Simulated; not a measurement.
# Transmission past a defect: Au wire along [110], 4 atoms a period, Au placed on top of one Au, part 2 of 3

Wanted: the relaxed defect and the transmission past it, beside the channels of the perfect wire.

DFT PBE, plane waves, PAW; relaxation of a wire's period (the session's first sound run).

So far. Step 2 (Relaxation of atoms and period): The cell's length comes to 2.720 Å with spin left out. 1 contact a cell pass between under 1.1 and over 1.27 times the sum of covalent radii, so the wire has rearranged from the shape that names it.

### 3. Bands of the perfect wire

This step: DFT PBE, plane waves, PAW; channels and complex bands of a perfect wire.

At the relaxed period the Bloch states of the perfect wire are found at each energy: those that move forward count the open channels, and those that decay describe how a disturbance dies away inside the wire itself. An energy step of 0.035 eV is under the 0.039 eV that the program asks for its thermal average at 300 K.

File input.yaml:

```yaml
crystal:
  lattice:
    - [10.96, 0.0, 0.0]
    - [0.0, 9.742, 0.0]
    - [0.0, 0.0, 2.7196242339]
  atoms:
    - { symbol: Au, position: [0.336409545, 0.499977633, 0.0] }
    - { symbol: Au, position: [0.663590455, 0.499977633, 0.0] }
    - { symbol: Au, position: [0.5, 0.320675351, 0.5] }
    - { symbol: Au, position: [0.5, 0.679279916, 0.5] }
kpoints:
  mp_grid: { grid: [1, 1, 30] }
scf:
  occupations: { method: fermi_dirac, width: 0.05 }
hamiltonian:
  xc: pbe
output:
  transmission:
    e_range: [-1.26, 1.26]
    de: 0.035
    kmesh: [1, 1]
    reduced_basis: true
    leads: [[0, 0]]
basis:
  ecutwfc: "350 eV"
```

On the command line:

```
$ dft run input.yaml --threads 4 --pin off --max-ram 16384MiB --backend cpu --events-out ev --progress --plain --runs-dir out
```

Numbers of over 12 decimals in the logs are rounded to 6 here.

The program printed:

```text
Warning: basis.ecutwfc = 350 eV is below the records' recommended 420 eV, and the density's cutoff is lower with it unless basis.ecutrho_ratio is high enough to keep the records' density cutoff: compare with a run at a higher cutoff
[...]
Crystal: 4 atoms, lattice volume = 290.381 Å³
Basis set: ecut = 350 eV, 4305 PW (Γ)
Bands: 46, of which v1, the nominal top of the filled ones, is band 38 counted from 1 (37 counted from 0)
Symmetry: 8 space group operations
[...]
k-points: 16 of 30
[...]
SCF iter   1: F=—  HF=-52594.505704 eV  |F-HF|=—  |Δ(HF+E_count)|=         —  Δρ=2.09e-3  dr2=1.61e-2  ethr=1.77e-3  ⟨swp⟩=7.2  Hψ=3025  notcnv=0  defer=10
[...]
SCF iter   7: F=-52594.511852 eV  HF=-52594.511853 eV  |F-HF|=1.80e-8  |Δ(HF+E_count)|=   4.01e-8  Δρ=3.22e-6  dr2=3.87e-8  ethr=1.32e-10  ⟨swp⟩=10.9  Hψ=2417  notcnv=0
SCF 1 converged in 7 iterations: F = -52594.511852 eV  dr2 = 3.87e-8
[...]
transmission: 4 of 24 steps passed
transmission: 8 of 24 steps passed
[...]
transmission: 24 of 24 steps passed
SCF converged after 7 iterations
Free energy (F): -52594.511852 eV
[...]
Internal energy: -52594.503513 eV  (E = F + TS)
E sigma→0 (E₀):  -52594.507683 eV
Entropy (-TS):   -0.008339 eV (-2.085 meV/atom)
Fermi energy:    0.801478 eV
[...]
--- Band table (eV; the first three rows and the last of 16) ---
  k-point 0: bands = [... 34 lower, -0.6659, -0.5882, -0.5663, -0.4304, -0.4046, 1.1330, 2.3437, 2.4310, ... 4 higher]
  k-point 1: bands = [... 34 lower, -0.6377, -0.6003, -0.5894, -0.4720, -0.4597, 1.1594, 2.4197, 2.4910, ... 4 higher]
  k-point 2: bands = [... 34 lower, -0.6821, -0.6064, -0.5848, -0.5643, -0.5067, 1.2366, 2.6303, 2.6600, ... 4 higher]
  k-point 15: bands = [... 34 lower, -0.4651, -0.4538, 2.7930, 2.8200, 3.9213, 4.0026, 5.3777, 5.4364, ... 4 higher]
--- Transmission ---
  basis      : 781 plane waves across, 4 finite elements along
  points     : 1, standing for a mesh of 1 x 1
  filling    : by the input's occupations and mesh, since the crystals that have channels conduct as metals do. If one of these is a semiconductor, that mesh has misplaced its level
  energies   : 73 from -1.260000 to 1.260000 eV about the Fermi level, 0.035000 eV apart; the leads are filled to 0.000000 eV, and channels, transmission and decay are at 0.000000 eV
  crystal 0  : Au4, at the sites [0, 0], period 2.7196 Å: whole cells are its period
    offset         : up to 0.0000 Å between an atom of the period and one for which it stands
    filled         : 27.4 meV over the level at which it is neutral
    channels       : 3.000000e0 a spin
    conductance    : 2.1770e14 S/m² at 300 K; may be off by some 0.0 % by where its bands' edges are placed, 0.0 % from the distance to neutral
```

Elapsed: 85 s, on 4 threads of Arm Neoverse V2, shared host; peak memory 1.4 GiB.

This step gave:

* energy at zero smearing: -52594.5077 eV
* channels at the energy nearest the Fermi level, one spin: 3
* conductance of the lead as this run defines it: 3.000 G₀
* band gap: 0 eV

The open channels of the lead, one spin by energy, zero at the Fermi level:

```csv
energy (eV),"open channels of the lead, one spin"
-1.2600,6
-1.0150,3
-0.7350,3
-0.4900,3
-0.2450,3
0.0000,3
0.2450,3
0.4900,4
0.7350,4
1.0150,4
1.2600,4
```

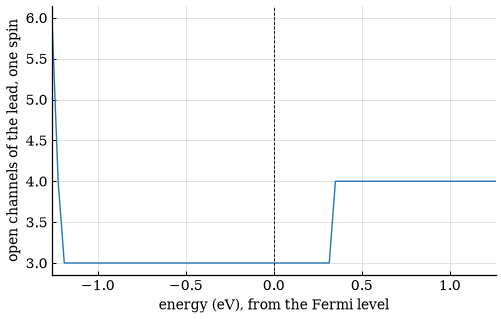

Open channels of the lead, one spin, plotted against energy.

The slowest values at each energy, most degenerate partners merged, listed up to 1.5 1/Å. The Im kz of the slowest decaying states by energy, zero at the Fermi level:

```csv
energy (eV),decay 1 (Å⁻¹),decay 2 (Å⁻¹),decay 3 (Å⁻¹),decay 4 (Å⁻¹)
-1.015,0.134,0.162,0.223,0.229
-0.490,0.221,0.255,0.352,0.360
0.000,0.242,0.259,0.279,0.398
0.490,0.231,0.269,0.422,0.434
1.015,0.183,0.221,0.431,0.446
```

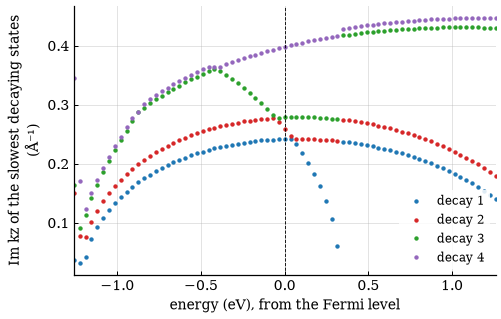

Im kz of the slowest decaying states against energy.

By hand: the program gives 2.1770 × 10^14 S/m² over the cell's cross-section of 106.77 Å² = 1.068 × 10^-18 m², so one cell conducts 2.324 × 10^-4 S. Divided by G0 = 2e²/h = 7.748 × 10^-5 S this is 3.00 G0, a resistance of 4.30 kΩ.

At the computed energy nearest the Fermi level there are 3 channels a spin, and the thermal average gives 3.00 G₀.

### 4. Relaxation of the scattering region

This step: DFT PBE, plane waves, PAW; relaxation of a junction in a wire, ends held.

System of this step: Au wire along [110], 4 atoms a period, Au placed on top of one Au. The cell holds 37 atoms: 37 Au. Cell: a = 10.960 Å, b = 9.742 Å, c = 24.477 Å, α = 90.0°, β = 90.0°, γ = 90.0°. Regions: held atoms, 24 atoms (24 Au); free atoms, 13 atoms (13 Au). Vacuum lies along a and b. The structure's axis is c.

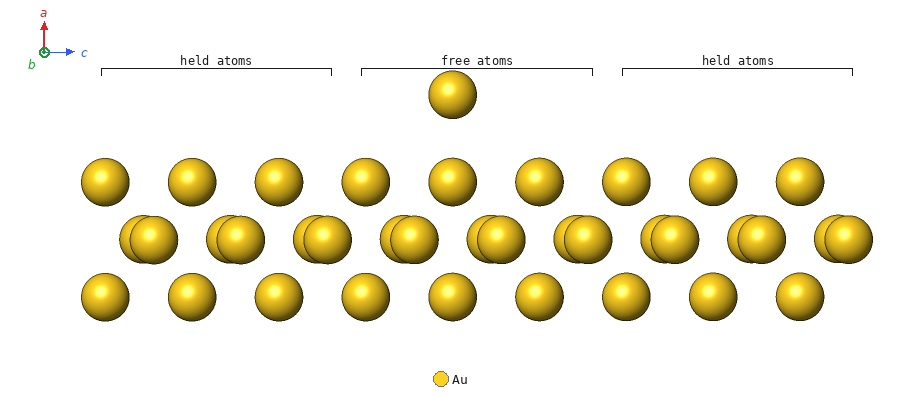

The cell of this step (gold yellow).

13 atoms at the defect are free to relax, while 24 stay where the perfect wire has them, so that the ends still repeat as a lead. The cutoff is set under the files' recommended one to save time.

File input.yaml:

```yaml
crystal:
  lattice:
    - [10.96, 0.0, 0.0]
    - [0.0, 9.742, 0.0]
    - [0.0, 0.0, 24.4766181052]
  atoms:
    - { symbol: Au, position: [0.336409545, 0.499977633, 0.0] }
    - { symbol: Au, position: [0.663590455, 0.499977633, 0.0] }
    - { symbol: Au, position: [0.5, 0.320675351, 0.055555556] }
    - { symbol: Au, position: [0.5, 0.679279916, 0.055555556] }
    - { symbol: Au, position: [0.336409545, 0.499977633, 0.111111111] }
    - { symbol: Au, position: [0.663590455, 0.499977633, 0.111111111] }
    - { symbol: Au, position: [0.5, 0.320675351, 0.166666667] }
    - { symbol: Au, position: [0.5, 0.679279916, 0.166666667] }
    - { symbol: Au, position: [0.336409545, 0.499977633, 0.222222222] }
    - { symbol: Au, position: [0.663590455, 0.499977633, 0.222222222] }
    - { symbol: Au, position: [0.5, 0.320675351, 0.277777778] }
    - { symbol: Au, position: [0.5, 0.679279916, 0.277777778] }
    - { symbol: Au, position: [0.336409545, 0.499977633, 0.333333333] }
    - { symbol: Au, position: [0.663590455, 0.499977633, 0.333333333] }
    - { symbol: Au, position: [0.5, 0.320675351, 0.388888889] }
    - { symbol: Au, position: [0.5, 0.679279916, 0.388888889] }
    - { symbol: Au, position: [0.336409545, 0.499977633, 0.444444444] }
    - { symbol: Au, position: [0.663590455, 0.499977633, 0.444444444] }
    - { symbol: Au, position: [0.5, 0.320675351, 0.5] }
    - { symbol: Au, position: [0.5, 0.679279916, 0.5] }
    - { symbol: Au, position: [0.336409545, 0.499977633, 0.555555556] }
    - { symbol: Au, position: [0.663590455, 0.499977633, 0.555555556] }
    - { symbol: Au, position: [0.5, 0.320675351, 0.611111111] }
    - { symbol: Au, position: [0.5, 0.679279916, 0.611111111] }
    - { symbol: Au, position: [0.336409545, 0.499977633, 0.666666667] }
    - { symbol: Au, position: [0.663590455, 0.499977633, 0.666666667] }
    - { symbol: Au, position: [0.5, 0.320675351, 0.722222222] }
    - { symbol: Au, position: [0.5, 0.679279916, 0.722222222] }
    - { symbol: Au, position: [0.336409545, 0.499977633, 0.777777778] }
    - { symbol: Au, position: [0.663590455, 0.499977633, 0.777777778] }
    - { symbol: Au, position: [0.5, 0.320675351, 0.833333333] }
    - { symbol: Au, position: [0.5, 0.679279916, 0.833333333] }
    - { symbol: Au, position: [0.336409545, 0.499977633, 0.888888889] }
    - { symbol: Au, position: [0.663590455, 0.499977633, 0.888888889] }
    - { symbol: Au, position: [0.5, 0.320675351, 0.944444444] }
    - { symbol: Au, position: [0.5, 0.679279916, 0.944444444] }
    - { symbol: Au, position: [0.911765637, 0.499948384, 0.444444444], spin: 0.4 }
magnetization:
  spin_polarized: true
kpoints:
  mp_grid: { grid: [1, 1, 2] }
scf:
  occupations: { method: fermi_dirac, width: 0.1 }
hamiltonian:
  xc: pbe
relax:
  constraints:
    - { sites: [0, 1, 2, 3, 4, 5, 6, 7, 8, 9, 10, 11, 24, 25, 26, 27, 28, 29, 30, 31, 32, 33, 34, 35] }
  f_tol: 0.06
  max_steps: 35
basis:
  ecutwfc: "350 eV"
```

The program printed:

```text
[...]
Warning: crystal.symmetry: narrowed to the stabiliser of the relax constraints — unitary ops 2 → 1; lowered at sites 10, 11, 22, 23 (the operations that carried what is held of a site onto what its image site leaves free; the constrained walk keeps no symmetry that its constraints do not admit)
[...]
Crystal: 37 atoms, lattice volume = 2613.425 Å³
Basis set: ecut = 350 eV, 38859 PW (Γ), exchange–correlation on 144×120×300 points (8 copies of the dense FFT grid, shifted against one another)
Bands: 423, of which v1, the nominal top of the filled ones, is band 352 counted from 1 (351 counted from 0)
Symmetry: 1 space group operations
k-points: 2
[...]
Starting moments: Σ|m| = 0.4 μB on 1 of 37 sites
[...]
SCF iter   1: F=—  HF=-486505.006992 eV  |F-HF|=—  |Δ(HF+E_count)|=         —  Δρ=1.37e-2 (↑1.37e-2 ↓1.36e-2)  dr2=2.32e1  dr2_m=8.26e-2  M=0.014 μB ∫|m|=0.049 μB  β_m=0.30  ethr=3.10e-3  ⟨swp⟩=6.5  Hψ=6651  notcnv=0  defer=55
[...]
spin=Collinear: LDOS preconditioning applied to the charge; magnetization (m = ρ↑ − ρ↓) channel mixes plain (no charge-response kernel on spin).
SCF iter   2: F=—  HF=-486499.602422 eV  |F-HF|=—  |Δ(HF+E_count)|=    5.40e0  Δρ=6.11e-3 (↑6.10e-3 ↓6.11e-3)  dr2=4.25e0  dr2_m=4.22e-2  M=0.016 μB ∫|m|=0.041 μB  β_m=0.30  ethr=3.10e-3  ⟨swp⟩=2.0  Hψ=2822  notcnv=0  defer=174
[...]
SCF iter   7: F=—  HF=-486498.716113 eV  |F-HF|=—  |Δ(HF+E_count)|=   1.03e-3  Δρ=2.70e-4 (↑2.70e-4 ↓2.58e-4)  dr2=2.36e-4  dr2_m=1.64e-3  M=0.008 μB ∫|m|=0.014 μB  β_m=0.30  ethr=2.50e-7  ⟨swp⟩=2.0  Hψ=2214  notcnv=0  defer=174
[...]
spin-set hold released at iteration 7 (site moments contracting): the magnetisation degrees of freedom join the quasi-Newton model from the next iteration; the mixer history was flushed
SCF iter   8: F=—  HF=-486498.716348 eV  |F-HF|=—  |Δ(HF+E_count)|=   2.35e-4  Δρ=1.95e-4 (↑1.95e-4 ↓1.88e-4)  dr2=1.33e-4  dr2_m=8.63e-4  M=0.007 μB ∫|m|=0.011 μB  β_m=0.65  ethr=3.36e-8  ⟨swp⟩=2.0  Hψ=2029  notcnv=0  defer=174
[...]
SCF iter  10: F=-486498.716638 eV  HF=-486498.716641 eV  |F-HF|=3.22e-6  |Δ(HF+E_count)|=   3.35e-6  Δρ=5.26e-6 (↑5.26e-6 ↓4.76e-6)  dr2=7.32e-6  dr2_m=2.31e-7  M=0.001 μB ∫|m|=0.002 μB  ethr=4.67e-9  ⟨swp⟩=3.0  Hψ=3900  notcnv=0
WARN: the starting moments were not kept: the SCF closed with an absolute magnetisation of 1.9e-3 μB, where they sum to 0.4 μB in size (1 site). That is at most 0.1 of that sum. Measured as dr2_m measures the in/out step, that magnetisation stands 9.6e-8 eV from none, at or under the dr2_threshold of 9.0e-5 eV: it is no larger than a step whose dr2_m would equal this threshold. The system may hold no moment; this SCF [...]
SCF 1 converged in 10 iterations: F = -486498.716638 eV  dr2 = 7.32e-6
[...]
relax step   1: F+E_penalty+E_count = -486498.71663799 eV  Δ(F+E_penalty+E_count) = +0.000e0 eV  max|allowed force component| = 9.827e-1 eV/Å  Δτ_max = 0.0000 Å  (10 SCF iters, dr2 threshold 9.00e-5 eV, accepted)
[...]
Starting moments: Σ|m| = 0.4 μB on 1 of 37 sites; this step starts from the density that it was given
[...]
SCF iter   6: F=-486498.837171 eV  HF=-486498.837174 eV  |F-HF|=3.33e-6  |Δ(HF+E_count)|=   8.89e-7  Δρ=7.85e-6 (↑7.85e-6 ↓7.80e-6)  dr2=1.27e-5  dr2_m=2.73e-8  M=0.000 μB ∫|m|=0.000 μB  ethr=8.58e-9  ⟨swp⟩=4.0  Hψ=4090  notcnv=0
the starting moments were not kept: the SCF closed with an absolute magnetisation of 4.9e-4 μB, where they sum to 0.4 μB in size (1 site). That is at most 0.1 of that sum. Measured as dr2_m measures the in/out step, that magnetisation stands 8.0e-9 eV from none, at or under the dr2_threshold of 6.0e-5 eV: it is no larger than a step whose dr2_m would equal this threshold.
SCF 2 converged in 6 iterations: F = -486498.837171 eV  dr2 = 1.27e-5
relax step   2: F+E_penalty+E_count = -486498.83717086 eV  Δ(F+E_penalty+E_count) = -1.205e-1 eV  max|allowed force component| = 1.677e-1 eV/Å  Δτ_max = 0.1394 Å  (6 SCF iters, dr2 threshold 6.04e-5 eV, accepted)
SCF iter   1: F=—  HF=-486498.981062 eV  |F-HF|=—  |Δ(HF+E_count)|=         —  Δρ=1.82e-3 (↑1.81e-3 ↓1.82e-3)  dr2=3.30e-1  dr2_m=1.03e-3  M=0.001 μB ∫|m|=0.009 μB  β_m=0.30  ethr=5.37e-4  ⟨swp⟩=5.5  Hψ=5288  notcnv=0  defer=130
[...]
SCF iter  10: F=-486498.890050 eV  HF=-486498.890050 eV  |F-HF|=6.40e-10  |Δ(HF+E_count)|=   2.26e-8  Δρ=3.39e-7 (↑3.38e-7 ↓3.39e-7)  dr2=1.87e-8  dr2_m=4.42e-11  M=0.000 μB ∫|m|=0.000 μB  ethr=1.42e-11  ⟨swp⟩=4.0  Hψ=4730  notcnv=0
[...]
SCF 3 converged in 10 iterations: F = -486498.890050 eV  dr2 = 1.87e-8
relax step   3: F+E_penalty+E_count = -486498.89004970 eV  Δ(F+E_penalty+E_count) = -5.288e-2 eV  max|allowed force component| = 5.032e-1 eV/Å  Δτ_max = 0.1916 Å  (10 SCF iters, accepted)
[... from here on, the SCF cycles and remarks between the steps are left out ...]
relax step   4: F+E_penalty+E_count = -486498.93431554 eV  Δ(F+E_penalty+E_count) = -4.427e-2 eV  max|allowed force component| = 1.675e-1 eV/Å  Δτ_max = 0.1943 Å  (8 SCF iters, dr2 threshold 1.58e-5 eV, accepted)
relax step   5: F+E_penalty+E_count = -486498.95900919 eV  Δ(F+E_penalty+E_count) = -2.469e-2 eV  max|allowed force component| = 9.614e-2 eV/Å  Δτ_max = 0.1951 Å  (10 SCF iters, accepted)
relax step   6: F+E_penalty+E_count = -486498.98867960 eV  Δ(F+E_penalty+E_count) = -2.967e-2 eV  max|allowed force component| = 2.217e-1 eV/Å  Δτ_max = 0.1953 Å  (10 SCF iters, accepted)
relax step   7: F+E_penalty+E_count = -486499.04893847 eV  Δ(F+E_penalty+E_count) = -6.026e-2 eV  max|allowed force component| = 3.544e-1 eV/Å  Δτ_max = 0.1941 Å  (7 SCF iters, dr2 threshold 1.62e-5 eV, accepted)
relax step   8: F+E_penalty+E_count = -486499.16132814 eV  Δ(F+E_penalty+E_count) = -1.124e-1 eV  max|allowed force component| = 3.648e-1 eV/Å  Δτ_max = 0.1968 Å  (7 SCF iters, dr2 threshold 1.00e-4 eV, accepted)
relax step   9: F+E_penalty+E_count = -486499.24914455 eV  Δ(F+E_penalty+E_count) = -8.782e-2 eV  max|allowed force component| = 2.562e-1 eV/Å  Δτ_max = 0.2000 Å  (7 SCF iters, dr2 threshold 1.00e-4 eV, accepted)
relax step  10: F+E_penalty+E_count = -486499.29532105 eV  Δ(F+E_penalty+E_count) = -4.618e-2 eV  max|allowed force component| = 9.616e-2 eV/Å  Δτ_max = 0.2000 Å  (7 SCF iters, dr2 threshold 3.23e-5 eV, accepted)
SCF iter   1: F=—  HF=-486499.302925 eV  |F-HF|=—  |Δ(HF+E_count)|=         —  Δρ=4.88e-4 (↑4.88e-4 ↓4.37e-4)  dr2=1.06e-2  dr2_m=1.54e-3  M=-0.000 μB ∫|m|=0.012 μB  β_m=0.30  ethr=2.42e-5  ⟨swp⟩=3.5  Hψ=3858  notcnv=0  defer=152
[...]
SCF iter  10: F=-486499.301046 eV  HF=-486499.301046 eV  |F-HF|=4.07e-10  |Δ(HF+E_count)|=   1.69e-9  Δρ=8.47e-8 (↑8.42e-8 ↓8.47e-8)  dr2=4.82e-10  dr2_m=1.13e-10  M=-0.000 μB ∫|m|=0.000 μB  ethr=1.00e-12  ⟨swp⟩=1.0  Hψ=4054  notcnv=0
[...]
SCF 11 converged in 10 iterations: F = -486499.301046 eV  dr2 = 4.82e-10
relax step  11: F+E_penalty+E_count = -486499.30104576 eV  Δ(F+E_penalty+E_count) = -5.725e-3 eV  max|allowed force component| = 1.754e-2 eV/Å  Δτ_max = 0.0818 Å  (10 SCF iters, accepted)
SCF converged after 10 iterations
Magnetization: -0.0000 μB (351.5000 up, 351.5000 down)
Absolute magnetization: 0.0000 μB (∫|ρ↑−ρ↓|, with the PAW one-centre terms)
[...]
Per-site moments (μB) at R_I (Å): [(-6.819916403418501e-10, 1.121845), (-1.6684966072181411e-9, 1.121845), (2.0134049667068895e-8, 1.121845), (2.010971190997994e-8, 1.121845), (-3.251438955832585e-8, 1.121845), (-6.552505498428097e-8, 1.121845), (-1.3385410391069378e-8, 1.121845), (-1.3385480105825775e-8, 1.121845), (6.57825808698244e-8, 1.117507), (8.979964769635403e-8, 1.107058), (2.963218805241846e-9, 1.121845), ( [...]
Free energy (F): -486499.301046 eV
[...]
Internal energy: -486498.937172 eV  (E = F + TS)
E sigma→0 (E₀):  -486499.119109 eV
Entropy (-TS):   -0.363874 eV (-9.834 meV/atom)
Fermi energy:    0.848604 eV
[...]
--- Forces (eV/Å), atoms counted from 1 ---
  atom   1  Au     0.01334398     0.00000455     0.00046237
  atom   2  Au    -0.01496039    -0.00000287    -0.00260467
  atom   3  Au    -0.00095708     0.02267128    -0.00030961
  atom   4  Au    -0.00095895    -0.02266675    -0.00030951
  atom   5  Au     0.02283083     0.00000048     0.00861633
  atom   6  Au    -0.01270439     0.00000169     0.00145666
  atom   7  Au     0.00045906     0.02179652    -0.00021592
  atom   8  Au     0.00045514    -0.02180054    -0.00021214
  atom   9  Au     0.03025490    -0.00000570    -0.01140500
  atom  10  Au    -0.01836003    -0.00000379    -0.11625734
  atom  11  Au    -0.02832983     0.12223022     0.13904858
  atom  12  Au    -0.02830820    -0.12221364     0.13904988
  atom  13  Au    -0.00235668    -0.00002288    -0.00031269
  atom  14  Au     0.01332063    -0.00002240    -0.01381969
  atom  15  Au     0.00742134    -0.00034953    -0.00218626
  atom  16  Au     0.00736183     0.00041896    -0.00217834
  atom  17  Au     0.01136287    -0.00001682     0.00451559
  atom  18  Au     0.00124976    -0.00004262     0.00671928
  atom  19  Au    -0.00551056     0.00291099    -0.00314162
  atom  20  Au    -0.00559007    -0.00276258    -0.00314262
  atom  21  Au    -0.00144872    -0.00001900    -0.01032736
  atom  22  Au    -0.01753691    -0.00003503    -0.00475752
  atom  23  Au     0.00222180     0.00242953     0.00828385
  atom  24  Au     0.00213440    -0.00235075     0.00827085
  atom  25  Au    -0.14446344     0.00000074     0.00119388
  atom  26  Au     0.15614410    -0.00004735     0.17650391
  atom  27  Au    -0.00304514     0.03667982    -0.13965544
  atom  28  Au    -0.00304552    -0.03667046    -0.13966015
  atom  29  Au     0.01474779    -0.00000390    -0.00158903
  atom  30  Au    -0.01484521    -0.00000577    -0.01573876
  atom  31  Au     0.00109001     0.02301324    -0.00712960
  atom  32  Au     0.00108711    -0.02301751    -0.00713330
  atom  33  Au     0.02247037     0.00000088    -0.01126257
  atom  34  Au    -0.01178987     0.00000136    -0.00394239
  atom  35  Au    -0.00154213     0.01984452     0.00074736
  atom  36  Au    -0.00154683    -0.01984027     0.00074687
  atom  37  Au     0.00933379    -0.00008748     0.00167761
  max |Σ_I F_I| component: 1.71e-5 eV/Å
--- Relaxed structure (11 steps of the walk, 11 accepted, 0 SCFs on fresh bases) ---
  F+E_penalty+E_count = -486499.30104576 eV   max|allowed force component| = 1.754e-2 eV/Å
  atoms:
    - { symbol: Au, position: [0.336409545, 0.499977633, -6.756754821562267e-11] }
    - { symbol: Au, position: [0.663590455, 0.499977633, -6.756754821562267e-11] }
    - { symbol: Au, position: [0.5, 0.320675351, 0.055556] }
    - { symbol: Au, position: [0.5, 0.679279916, 0.055556] }
    - { symbol: Au, position: [0.336409545, 0.499977633, 0.111111] }
    - { symbol: Au, position: [0.663590455, 0.499977633, 0.111111] }
    - { symbol: Au, position: [0.5, 0.320675351, 0.166667] }
    - { symbol: Au, position: [0.5, 0.679279916, 0.166667] }
    - { symbol: Au, position: [0.336409545, 0.499977633, 0.222222] }
    - { symbol: Au, position: [0.663590455, 0.499977633, 0.222222] }
    - { symbol: Au, position: [0.5, 0.320675351, 0.277778] }
    - { symbol: Au, position: [0.5, 0.679279916, 0.277778] }
    - { symbol: Au, position: [0.328975, 0.499979, 0.332854] }
    - { symbol: Au, position: [0.669970, 0.499977, 0.331832] }
    - { symbol: Au, position: [0.501566, 0.339302, 0.389763] }
    - { symbol: Au, position: [0.501570, 0.660651, 0.389763] }
    - { symbol: Au, position: [0.314423, 0.499982, 0.444025] }
    - { symbol: Au, position: [0.689772, 0.499966, 0.442754] }
    - { symbol: Au, position: [0.498473, 0.344808, 0.499506] }
    - { symbol: Au, position: [0.498486, 0.655129, 0.499506] }
    - { symbol: Au, position: [0.317311, 0.499981, 0.555893] }
    - { symbol: Au, position: [0.689397, 0.499964, 0.556132] }
    - { symbol: Au, position: [0.502307, 0.333433, 0.609101] }
    - { symbol: Au, position: [0.502310, 0.666519, 0.609101] }
    - { symbol: Au, position: [0.336409545, 0.499977633, 0.666667] }
    - { symbol: Au, position: [0.663590455, 0.499977633, 0.666667] }
    - { symbol: Au, position: [0.5, 0.320675351, 0.722222] }
    - { symbol: Au, position: [0.5, 0.679279916, 0.722222] }
    - { symbol: Au, position: [0.336409545, 0.499977633, 0.777778] }
    - { symbol: Au, position: [0.663590455, 0.499977633, 0.777778] }
    - { symbol: Au, position: [0.5, 0.320675351, 0.833333] }
    - { symbol: Au, position: [0.5, 0.679279916, 0.833333] }
    - { symbol: Au, position: [0.336409545, 0.499977633, 0.888889] }
    - { symbol: Au, position: [0.663590455, 0.499977633, 0.888889] }
    - { symbol: Au, position: [0.5, 0.320675351, 0.944444] }
    - { symbol: Au, position: [0.5, 0.679279916, 0.944444] }
    - { symbol: Au, position: [0.898159, 0.500009, 0.499368] }
```

Run time: 16 min. Hardware: 4 threads; peak memory 10 GiB.

(Part 2 of 3 ends here.)

[Logs are printed without paths, hosts, clocks, repeated set-up lines and the standing remarks that a program may print on its own settings, such as how far it seeks lower states.]

[Hosts, paths, dates, database ids (printed as entryN), source tags and the programs' standing remarks are cut or masked in the printed files.]
